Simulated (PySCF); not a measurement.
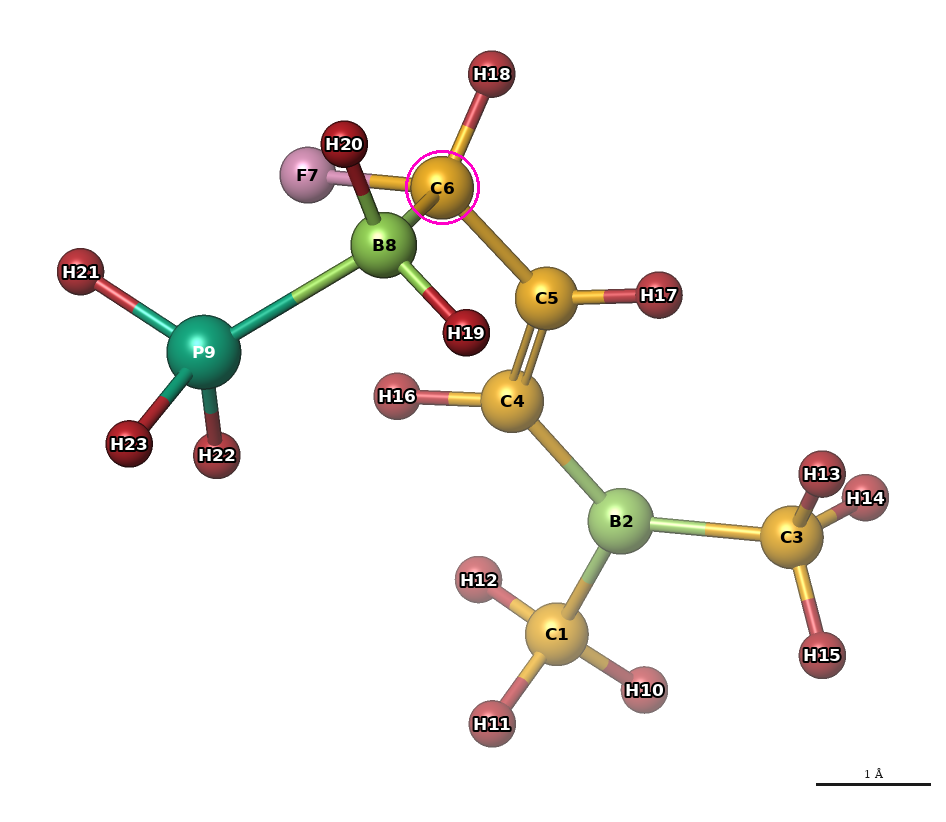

Orthographic view. Atoms fade into the background with distance from the viewer. The geometry was computed by an optimisation with GFN2-xTB. No frequency run is at hand to confirm it as a minimum.

### Which atoms are bonded to the circled atom?

The circled atom is C6; it is bonded to C5, F7, B8, H18.

### What is the shortest path along bonds from the circled atom to H13?

C6–C5–C4–B2–C3–H13, 5 bonds; through space the two are 4.27 Å apart.

### Of C3 and H14, which is nearer the viewer?

C3; the bond to H14 points away from the viewer, so it looks shorter than its 1.09 Å.

### Which two atoms are farthest apart in space?

H10 and H20, 8.15 Å.

Timing: the PBE0/pcSseg-1 NMR shielding run behind this (23 atoms in its input) needed 1.7 min of wall time on one thread of Arm Neoverse N1, with a peak memory of 1 GiB. The host was shared, so the time is rough.
